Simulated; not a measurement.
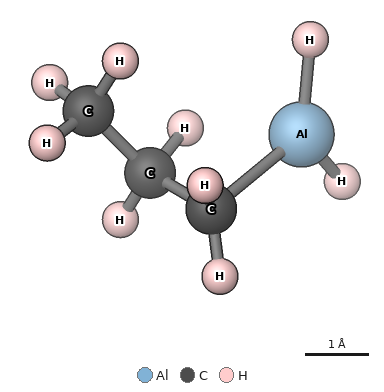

This is the input geometry for a saddle-point search of C₃H₉Al (coarse preliminary run). A ball-and-stick model, seen at a tilt.

The reaction that was planned forms Al1–H5 and breaks Al1–C2, C3–H5 (atoms numbered from 1 in input order).

Method: RKS PBE0-D4/def2-SVP.

Input
```yaml
crystal:
  periodic: [false, false, false]
  atoms:
    - {symbol: Al, position_ang: [-0.559884, 0.928123, 1.720113]}
    - {symbol: C, position_ang: [0.929153, 0.906098, -0.008831]}
    - {symbol: C, position_ang: [-0.162617, 0.095398, -0.639495]}
    - {symbol: C, position_ang: [0.148816, -1.358707, -0.912990]}
    - {symbol: H, position_ang: [-1.324083, -0.002261, 0.115224]}
    - {symbol: H, position_ang: [-0.499894, -0.336907, 2.669926]}
    - {symbol: H, position_ang: [-1.582112, 2.135696, 1.764628]}
    - {symbol: H, position_ang: [1.108836, 1.888791, -0.456975]}
    - {symbol: H, position_ang: [1.846380, 0.344900, 0.203862]}
    - {symbol: H, position_ang: [-0.643489, 0.591107, -1.497411]}
    - {symbol: H, position_ang: [0.519509, -1.858396, -0.005054]}
    - {symbol: H, position_ang: [-0.725775, -1.915055, -1.280717]}
    - {symbol: H, position_ang: [0.945359, -1.418689, -1.672381]}
basis:
  gaussian: {orbitals: def2-SVP}
hamiltonian: {xc: pbe0, dispersion: d4}
saddle:
  f_tol: 0.04
  max_steps: 70
  order_check: false
  mode_guess:
    - [-1.0334, -0.4541, -0.0422]
    - [0.6525, -0.0097, -0.7577]
    - [0.8364, 0.0703, -0.5435]
    - [0.0000, 0.0000, 0.0000]
    - [-0.4555, 0.3934, 1.3434]
    - [0.0000, 0.0000, 0.0000]
    - [0.0000, 0.0000, 0.0000]
    - [0.0000, 0.0000, 0.0000]
    - [0.0000, 0.0000, 0.0000]
    - [0.0000, 0.0000, 0.0000]
    - [0.0000, 0.0000, 0.0000]
    - [0.0000, 0.0000, 0.0000]
    - [0.0000, 0.0000, 0.0000]
```

Predict the outcome.

The atom that moves furthest after the best rigid fit is Al1 (0.39 Å). Largest moves by element: Al 0.39 Å, H 0.31 Å, C 0.14 Å. Some distances before and after: C3–H5 1.389 → 1.776 Å, Al1–H5 2.006 → 1.661 Å, Al1–C3 2.534 → 2.299 Å, Al1–C2 2.282 → 2.133 Å. New bonds form: Al1–H5 (2.01 → 1.66 Å). Bond angles that change, for instance: C2–Al1–H7 116.8° → 107.9°, C2–Al1–H6 115.0° → 106.8°, Al1–C2–H8 114.1° → 106.3°. The search converged after 16 steps with a largest force component of 0.0029 eV/Å and a curvature of −4.71 eV/Å² along the mode that it followed.

The structure at the end:

```xyz
13

Al   -0.7020    0.7440    1.4075
C     0.9000    0.8901    0.0073
C    -0.0333    0.1174   -0.7006
C     0.1580   -1.3540   -0.9126
H    -1.5308   -0.0871    0.2320
H    -0.2433   -0.2892    2.5260
H    -1.3372    2.1902    1.5763
H     1.0064    1.9523   -0.2274
H     1.7605    0.3913    0.4639
H    -0.6607    0.6301   -1.4381
H     0.5749   -1.8362   -0.0164
H    -0.7765   -1.8614   -1.1858
H     0.8841   -1.4874   -1.7322
```

The end point in the same view:

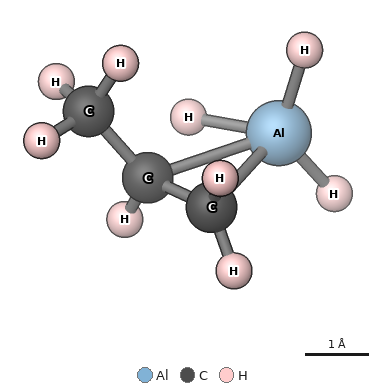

Run time: the run behind this (13 atoms in its input) took 59 s of wall time on 4 threads (processor not recorded). The program was a development build.
